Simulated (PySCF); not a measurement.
## Geometry relaxation of C$_{3}$H$_{5}$NOSi

- system: C$_{3}$H$_{5}$NOSi
- method: PBE0-D3(BJ)/def2-SVP geometry optimisation, gas phase (PySCF 2.14.0)

It belongs to a series of runs on one base structure; here: ring closed by a new C-C bond.

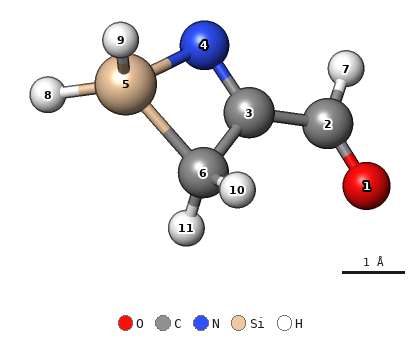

Figure 1. The structure as given in the input (ball-and-stick view, seen at a tilt; atoms are numbered from 1 in the order of the input). Bond lengths as drawn: C–C 1.46 to 1.50 Å, C–H 1.07 to 1.10 Å, C–N 1.32 Å, C–O 1.20 Å, C–Si 1.92 Å, H–Si 1.46 Å and N–Si 1.76 Å.

## Results in brief

```csv
quantity,value
outcome,converged
total energy,−536.080178 hartree
dipole moment,2.19 D
point group,Cs
hardware,"1 CPU thread, shared host"
wall time,59 s
peak memory,0.45 GiB
```

## Input file
```
{"job": {"xc": "PBE0", "basis": "def2-SVP", "d3": "d3bj", "grid": 1, "shake": 0.01, "kind": "geom"}, "charge": 0, "multiplicity": 1}
O     -2.516300    -0.931100    -0.626640
C     -1.993890    -0.364440     0.288190
C     -0.573580    -0.027740     0.321800
N      0.025110     0.559950     1.335940
Si     1.615020     0.561320     0.572690
C      0.475530    -0.275360    -0.724270
H     -2.519570    -0.059420     1.207030
H      2.577550    -0.291500     1.263000
H      2.076300     1.911800     0.278040
H      0.266390     0.230710    -1.647060
H      0.605530    -1.340050    -0.929600
```

The first line tells a small driver script what to run in PySCF; the rest is the geometry in Å.

Run as:
```bash
OMP_NUM_THREADS=1 python <driver script> task.json out
```

## Output
```
step   0  E = -536.07093216  max force = 0.061144
step   1  E = -536.07526355  max force = 0.025409
step   2  E = -536.07809279  max force = 0.010459
step   3  E = -536.07836518  max force = 0.014375
step   4  E = -536.07944889  max force = 0.006271
step   5  E = -536.07984689  max force = 0.001550
step   6  E = -536.07997235  max force = 0.001715
step   7  E = -536.08007256  max force = 0.001546
step   8  E = -536.08012533  max force = 0.000549
step   9  E = -536.08014806  max force = 0.000818
step  10  E = -536.08016772  max force = 0.000823
step  11  E = -536.08017847  max force = 0.000306
optimisation converged
```

## Trajectory as extended XYZ (Å, eV, eV/Å), 12 frames, from step=0 to step=11
```
11
Properties=species:S:1:pos:R:3:forces:R:3 step=0 energy=-14587.23307
O    -2.5163   -0.9311   -0.6266   -0.3250  -0.2994  -0.5855
C    -1.9939   -0.3644    0.2882   -0.1992   0.0221   0.3769
C    -0.5736   -0.0277    0.3218    3.1441   1.2949   1.2747
N     0.0251    0.5599    1.3359   -2.4629  -0.2970   0.5763
Si    1.6150    0.5613    0.5727   -0.8939  -0.6152  -0.8859
C     0.4755   -0.2754   -0.7243    0.1395  -0.6324  -0.0594
H    -2.5196   -0.0594    1.2070   -0.3877   0.1372   0.3994
H     2.5776   -0.2915    1.2630    0.5131  -0.2051   0.2319
H     2.0763    1.9118    0.2780    0.4006   0.5109  -0.0987
H     0.2664    0.2307   -1.6471   -0.0775   0.4000  -1.0043
H     0.6055   -1.3400   -0.9296    0.1488  -0.3160  -0.2253
11
Properties=species:S:1:pos:R:3:forces:R:3 step=1 energy=-14587.35093
O    -2.2700   -1.5100   -0.3844    0.1811   0.1624   0.3643
C    -1.8115   -0.8303    0.5003   -0.0313  -0.4153  -0.4646
C    -0.4522   -0.1896    0.4285   -1.3066   0.0735  -0.7406
N    -0.2176    0.7821    1.2273    0.8831   0.3764   0.4827
Si    1.3635    1.0121    0.3576    0.3027  -0.4410   0.4625
C     0.5330   -0.3223   -0.7119    0.1038   0.0186  -0.0376
H    -2.3855   -0.5286    1.4112    0.0258  -0.0590   0.0096
H     2.5282    0.4612    1.1253   -0.1078   0.1724   0.0239
H     1.6730    2.3927   -0.0750   -0.0462   0.1388  -0.2380
H     0.1352    0.0430   -1.6742   -0.1767  -0.1020   0.1228
H     0.9424   -1.3310   -0.8664    0.1720   0.0752   0.0151
11
Properties=species:S:1:pos:R:3:forces:R:3 step=2 energy=-14587.42792
O    -2.2111   -1.5689   -0.4089    0.2425   0.0881   0.0366
C    -1.8272   -0.8399    0.4662   -0.0549   0.2492   0.5232
C    -0.5158   -0.1048    0.4349    0.4960   0.3368  -0.5378
N    -0.1584    0.8278    1.2587   -0.4629  -0.3559   0.1705
Si    1.4079    1.0020    0.3627   -0.0453  -0.3559   0.1467
C     0.4919   -0.2904   -0.6849   -0.0131   0.0567  -0.2415
H    -2.4219   -0.6191    1.3862   -0.1057  -0.0263  -0.0026
H     2.5590    0.4555    1.1395   -0.0045   0.0841   0.0206
H     1.7460    2.3609   -0.1460   -0.0972  -0.0054  -0.0598
H     0.0819    0.0630   -1.6440    0.0308  -0.0578  -0.0696
H     0.8862   -1.3069   -0.8260    0.0143  -0.0136   0.0137
11
Properties=species:S:1:pos:R:3:forces:R:3 step=3 energy=-14587.43533
O    -2.1299   -1.5607   -0.3850   -0.6932  -0.4426  -0.0415
C    -1.8320   -0.8105    0.5016    0.7392   0.1380  -0.3292
C    -0.5286   -0.0788    0.3956    0.1712   0.3216   0.7076
N    -0.1648    0.8089    1.2642   -0.0227  -0.1112  -0.1970
Si    1.4016    0.9754    0.3716   -0.0200  -0.0087   0.0423
C     0.4876   -0.2885   -0.7148   -0.1709   0.2008  -0.0672
H    -2.4357   -0.6153    1.4227   -0.0311   0.0021  -0.1133
H     2.5426    0.4564    1.1737    0.0714  -0.0040  -0.0147
H     1.7292    2.3323   -0.1608   -0.0628  -0.0502   0.0047
H     0.0860    0.0656   -1.6768    0.1142  -0.0116  -0.0811
H     0.8825   -1.3055   -0.8534   -0.0955  -0.0341   0.0893
11
Properties=species:S:1:pos:R:3:forces:R:3 step=4 energy=-14587.46482
O    -2.1799   -1.5786   -0.3645   -0.2207  -0.1264   0.0217
C    -1.8269   -0.8143    0.4923    0.2640  -0.0185  -0.1464
C    -0.5237   -0.0812    0.3886    0.0611   0.0252   0.3225
N    -0.1691    0.8034    1.2605   -0.0033  -0.0519  -0.1187
Si    1.4004    0.9764    0.3749    0.0256  -0.0071   0.0322
C     0.4950   -0.2861   -0.7196   -0.1288   0.2119  -0.0752
H    -2.4121   -0.6010    1.4206   -0.0155   0.0475  -0.0483
H     2.5401    0.4590    1.1809    0.0593  -0.0003  -0.0182
H     1.7252    2.3346   -0.1534   -0.0613  -0.0356   0.0047
H     0.0977    0.0694   -1.6832    0.1089  -0.0075  -0.0655
H     0.8918   -1.3022   -0.8588   -0.0892  -0.0373   0.0913
11
Properties=species:S:1:pos:R:3:forces:R:3 step=5 energy=-14587.47565
O    -2.1961   -1.6020   -0.3399    0.0275  -0.0171   0.0458
C    -1.8205   -0.8234    0.4955   -0.0345   0.0463  -0.0441
C    -0.5188   -0.0885    0.3936    0.0433  -0.0243  -0.0300
N    -0.1643    0.7968    1.2616   -0.0059  -0.0184   0.0554
Si    1.4031    0.9756    0.3734    0.0312  -0.0498   0.0357
C     0.4922   -0.2797   -0.7224   -0.0541   0.0797  -0.0733
H    -2.4102   -0.5702    1.4104   -0.0034   0.0039   0.0092
H     2.5544    0.4581    1.1666    0.0143   0.0165  -0.0230
H     1.7145    2.3346   -0.1530   -0.0407   0.0099  -0.0049
H     0.1075    0.0788   -1.6906    0.0475  -0.0171  -0.0131
H     0.8767   -1.3008   -0.8565   -0.0251  -0.0297   0.0423
11
Properties=species:S:1:pos:R:3:forces:R:3 step=6 energy=-14587.47906
O    -2.2011   -1.6237   -0.3054    0.0713   0.0260  -0.0367
C    -1.8214   -0.8151    0.4986   -0.0882  -0.0524   0.0657
C    -0.5170   -0.0880    0.3878   -0.0567  -0.0260  -0.0664
N    -0.1564    0.7813    1.2691    0.0474   0.0052   0.0167
Si    1.4053    0.9687    0.3727    0.0508  -0.0327   0.0274
C     0.4904   -0.2768   -0.7313   -0.0211   0.0441  -0.0216
H    -2.4073   -0.5400    1.4099   -0.0001   0.0362   0.0053
H     2.5683    0.4592    1.1532    0.0158   0.0105  -0.0228
H     1.6956    2.3326   -0.1528   -0.0269   0.0137   0.0020
H     0.1179    0.0843   -1.7029    0.0103  -0.0161  -0.0004
H     0.8641   -1.3032   -0.8603   -0.0026  -0.0085   0.0308
11
Properties=species:S:1:pos:R:3:forces:R:3 step=7 energy=-14587.48179
O    -2.1965   -1.6274   -0.2930    0.0508   0.0220  -0.0081
C    -1.8237   -0.8093    0.5047   -0.0795   0.0119   0.0250
C    -0.5155   -0.0886    0.3935   -0.0129  -0.0098  -0.0334
N    -0.1379    0.7653    1.2834    0.0085   0.0024   0.0052
Si    1.4121    0.9620    0.3690    0.0292  -0.0383   0.0203
C     0.4847   -0.2776   -0.7315   -0.0059   0.0096  -0.0167
H    -2.4195   -0.5124    1.4031    0.0073  -0.0039   0.0080
H     2.5951    0.4614    1.1244    0.0129   0.0088  -0.0151
H     1.6745    2.3319   -0.1557   -0.0136   0.0096   0.0043
H     0.1164    0.0824   -1.7046   -0.0143  -0.0206  -0.0041
H     0.8488   -1.3084   -0.8547    0.0174   0.0081   0.0144
11
Properties=species:S:1:pos:R:3:forces:R:3 step=8 energy=-14587.48323
O    -2.1968   -1.6173   -0.2871   -0.0073   0.0155  -0.0007
C    -1.8295   -0.7963    0.5101    0.0023   0.0093   0.0085
C    -0.5141   -0.0876    0.4002    0.0127   0.0124   0.0025
N    -0.1187    0.7521    1.2960   -0.0144  -0.0007  -0.0004
Si    1.4201    0.9536    0.3635    0.0042  -0.0282   0.0101
C     0.4789   -0.2815   -0.7306   -0.0079   0.0090  -0.0175
H    -2.4280   -0.4934    1.4046   -0.0001  -0.0094   0.0000
H     2.6230    0.4627    1.0932    0.0071   0.0044  -0.0078
H     1.6562    2.3293   -0.1593   -0.0018   0.0020   0.0029
H     0.1085    0.0723   -1.7050   -0.0145  -0.0209  -0.0052
H     0.8390   -1.3146   -0.8470    0.0196   0.0066   0.0077
11
Properties=species:S:1:pos:R:3:forces:R:3 step=9 energy=-14587.48385
O    -2.2086   -1.5964   -0.2856   -0.0289  -0.0099   0.0007
C    -1.8332   -0.7847    0.5171    0.0216   0.0279  -0.0271
C    -0.5114   -0.0881    0.4052    0.0135  -0.0087   0.0421
N    -0.1040    0.7424    1.3043   -0.0037   0.0024  -0.0128
Si    1.4257    0.9466    0.3574   -0.0075  -0.0030  -0.0014
C     0.4753   -0.2872   -0.7306   -0.0134   0.0228  -0.0106
H    -2.4285   -0.4807    1.4132    0.0060  -0.0125   0.0062
H     2.6430    0.4637    1.0682    0.0035  -0.0018  -0.0023
H     1.6437    2.3260   -0.1641    0.0049  -0.0038   0.0002
H     0.0993    0.0581   -1.7059   -0.0048  -0.0152  -0.0044
H     0.8372   -1.3204   -0.8408    0.0088   0.0018   0.0096
11
Properties=species:S:1:pos:R:3:forces:R:3 step=10 energy=-14587.48438
O    -2.2266   -1.5686   -0.2856   -0.0283   0.0014   0.0043
C    -1.8376   -0.7709    0.5247    0.0423  -0.0044  -0.0060
C    -0.5078   -0.0894    0.4130    0.0140   0.0025   0.0120
N    -0.0881    0.7362    1.3108   -0.0073  -0.0025   0.0032
Si    1.4316    0.9410    0.3475   -0.0142   0.0059  -0.0055
C     0.4703   -0.2939   -0.7293   -0.0100   0.0174  -0.0109
H    -2.4229   -0.4736    1.4295   -0.0028  -0.0011   0.0003
H     2.6626    0.4638    1.0388   -0.0028  -0.0035   0.0033
H     1.6353    2.3224   -0.1742    0.0061  -0.0043  -0.0045
H     0.0864    0.0394   -1.7057    0.0018  -0.0085  -0.0020
H     0.8352   -1.3270   -0.8309    0.0011  -0.0029   0.0058
11
Properties=species:S:1:pos:R:3:forces:R:3 step=11 energy=-14587.48467
O    -2.2406   -1.5525   -0.2819   -0.0073  -0.0075   0.0014
C    -1.8372   -0.7661    0.5325    0.0085   0.0027  -0.0084
C    -0.5052   -0.0904    0.4157   -0.0012  -0.0099   0.0093
N    -0.0817    0.7351    1.3115    0.0070  -0.0007  -0.0009
Si    1.4329    0.9397    0.3402   -0.0067   0.0157  -0.0080
C     0.4677   -0.2973   -0.7305   -0.0041   0.0117  -0.0012
H    -2.4137   -0.4721    1.4440    0.0032  -0.0003   0.0045
H     2.6679    0.4644    1.0258   -0.0031  -0.0040   0.0029
H     1.6335    2.3204   -0.1842    0.0041  -0.0027  -0.0041
H     0.0791    0.0282   -1.7076    0.0038  -0.0015   0.0004
H     0.8357   -1.3299   -0.8269   -0.0043  -0.0037   0.0042
```

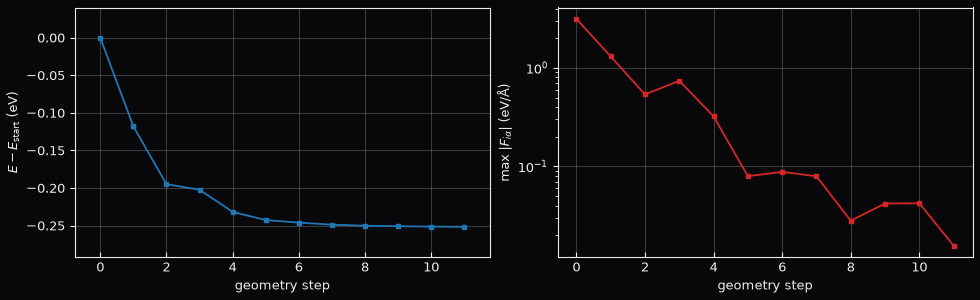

Figure 2. Progress of the relaxation, step by step (steps are counted from 0).

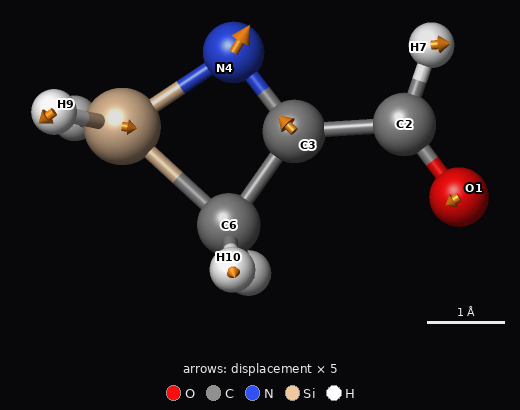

Figure 3. The starting structure with the displacements as orange arrows, magnified 5 times (ball-and-stick view, seen on its broad side). The two geometries are laid on each other by the best rigid fit. After 11 geometry steps the energy has fallen by 0.252 eV. Largest force component: 3.1 eV/Å at the start, 0.016 eV/Å at the end. The atom that moves furthest after the best rigid fit is N4 (0.085 Å). Largest moves by element: N 0.085 Å, C 0.061 Å, H 0.053 Å, O 0.043 Å, Si 0.040 Å. Among the contacts that change: N4–Si5 1.764 → 1.811 Å, C2–C3 1.460 → 1.498 Å, Si5–H8 1.460 → 1.490 Å, C6–H10 1.073 → 1.101 Å. Among the angles that change: N4–C3–C6 107.0° → 113.7°, C3–N4–Si5 94.4° → 88.5°, H8–Si5–H9 115.4° → 110.2°. (Atoms are counted from 1 in the order of the input.)

Hardware: one thread of Arm Neoverse V1. The machine was shared with other jobs.
